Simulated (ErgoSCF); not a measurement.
# One shape, several levels: GaH3 (SMILES [GaH3])

We compute a comparison of 5 runs (HF/STO-3G, HF/3-21G, HF/def2-SVP, PBE0/def2-SVP, PBE/aug-cc-pVDZ) of GaH3. 

The calculation is run with ErgoSCF 3.8.

1 further run of the same task is left out (set aside as unsound or not needed).

## 1. The molecule

GaH3 has 4 atoms, charge 0, and is taken as a singlet. As SMILES, `[GaH3]`. The coordinates come from a PBE0-D4/def2-TZVP relaxation.

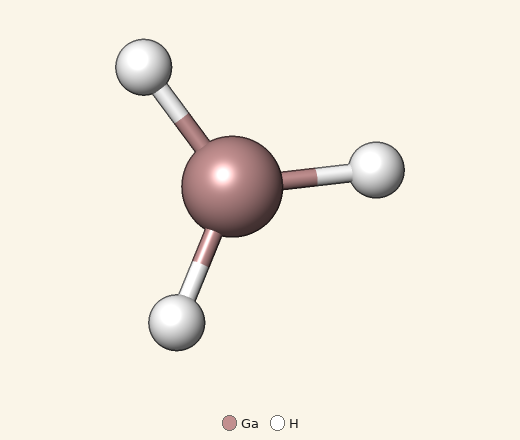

The structure, seen from a chosen angle (gallium pink, hydrogen white).

## 2. The energy at HF/STO-3G (run 1)

input.ego

```
set_nthreads(1)
scf.use_diagonalization = 1
scf.output_mulliken_pop = 1
basis = "STO-3G"
scf.max_number_of_iterations = 120
tmpdir = "."
molecule_inline Angstrom
Ga     0.013400    -0.014900    -0.004600
H      1.252400     0.343800     0.887700
H     -0.552100    -1.477800    -0.009700
H     -0.658400     1.088700    -0.893700
EOF
run "HF"
```

The basis set STO-3G is read from a file made from the Basis Set Exchange's data (not shown).

Launch:

```sh
ergo input.ego
```

The program printed:

```text
[...]
INSC SCF_general constructor, number of basis functions: 21
[...]
INSC Energy   1 =      -1796.39704414557
[...]
INDE E_LUMO =          0.16839048468
[...]
INSC Energy  15 =      -1902.57316422222  ( diff     -0.000000000005002 )
[...]
RESC CONVERGED after  15 iterations.
RESC FINAL ENERGY:      -1902.57316422222
[...]
INSC SCF: dipole_moment_x [atomic units] =       0.00330179
INSC SCF: dipole_moment_y [atomic units] =      -0.00128688
INSC SCF: dipole_moment_z [atomic units] =      -0.00409744
[...]
```

Run time: 1.3 s. Hardware: 1 thread of Intel Xeon Platinum 8488C (Sapphire Rapids), shared host; peak memory 0.27 GiB.

## 3. The energy at HF/3-21G (run 2)

input.ego

```
set_nthreads("env")
molecule_inline Angstrom
Ga       0.013400      -0.014900      -0.004600
H        1.252400       0.343800       0.887700
H       -0.552100      -1.477800      -0.009700
H       -0.658400       1.088700      -0.893700
EOF
scf.max_number_of_iterations = 120
scf.use_diagonalization = 1
spin_polarization = 0
basis = "3-21G"
tmpdir = "."
scf.output_mulliken_pop = 1
run "HF"
```

The basis set 3-21G is read from a file made from the Basis Set Exchange's data (not shown).

Launch:

```sh
ergo input.ego
```

The program printed:

```text
[...]
INSC SCF_general constructor, number of basis functions: 28
[...]
INSC Energy   1 =      -1453.79936953389
[...]
INDE E_LUMO =          0.03104722139
[...]
INSC Energy   9 =      -1915.52384251119  ( diff     -0.000000000055479 )
[...]
RESC CONVERGED after   9 iterations.
RESC FINAL ENERGY:      -1915.52384251119
[...]
INSC SCF: dipole_moment_x [atomic units] =      -0.00115483
INSC SCF: dipole_moment_y [atomic units] =       0.00040404
INSC SCF: dipole_moment_z [atomic units] =       0.00126165
[...]
```

It took 1.1 s on 1 thread of Intel Xeon Platinum 8488C (Sapphire Rapids), shared host; peak memory 0.27 GiB.

Runs 3 to 4 aren't shown in full; the table further down has their settings and results.

## 4. The energy at PBE/aug-cc-pVDZ (run 5)

run.inp

```
set_nthreads("env")
XC.angint = 41
scf.max_number_of_iterations = 120
XC.radint = 1e-11
XC.sparse_mode = 0
scf.output_mulliken_pop = 1
tmpdir = "."
scf.use_diagonalization = 1
charge = 0
basis = "aug-cc-pVDZ"
molecule_inline Angstrom
Ga     0.013400    -0.014900    -0.004600
H      1.252400     0.343800     0.887700
H     -0.552100    -1.477800    -0.009700
H     -0.658400     1.088700    -0.893700
EOF
run "PBE"
```

The basis set aug-cc-pVDZ is read from a file made from the Basis Set Exchange's data (not shown).

Launch:

```sh
ergo run.inp
```

The program printed:

```text
[...]
INDF Weighted mixed functional:
[...]
INSC Energy   1 =       -768.31510339110
[...]
INDE E_LUMO =         -0.09856007013
[...]
INSC Energy  15 =      -1926.28006753373  ( diff      0.000000000003183 )
[...]
RESC CONVERGED after  15 iterations.
RESC FINAL ENERGY:      -1926.28006753373
[...]
INSC SCF: dipole_moment_x [atomic units] =      -0.00071870
INSC SCF: dipole_moment_y [atomic units] =       0.00025098
INSC SCF: dipole_moment_z [atomic units] =       0.00075983
[...]
```

Run time: 26 s. Hardware: 1 thread of Intel Xeon Platinum 8488C (Sapphire Rapids), shared host; peak memory 0.27 GiB.

## 5. All runs side by side

```csv
run,level,integration grid,radint,energy (Eh),dipole moment (D),wall time
1,HF/STO-3G,–,–,-1902.573164,0.01,1.3 s
2,HF/3-21G,–,–,-1915.523843,0.00,1.1 s
3,HF/def2-SVP,–,–,-1924.713867,0.00,6.3 s
4,PBE0/def2-SVP,Turbo,1e-11,-1926.111582,0.00,17 s
5,PBE/aug-cc-pVDZ,Turbo,1e-11,-1926.280068,0.00,26 s
```

## 6. What came out

```
            quantity           value
 run 5: total energy  -1926.28007 Eh
run 5: dipole moment          0.00 D
```

Totals of different functionals can't be ranked against each other. In run 1 the basis is minimal, so the values are rough. All runs together took 52 s, the longest 26 s.
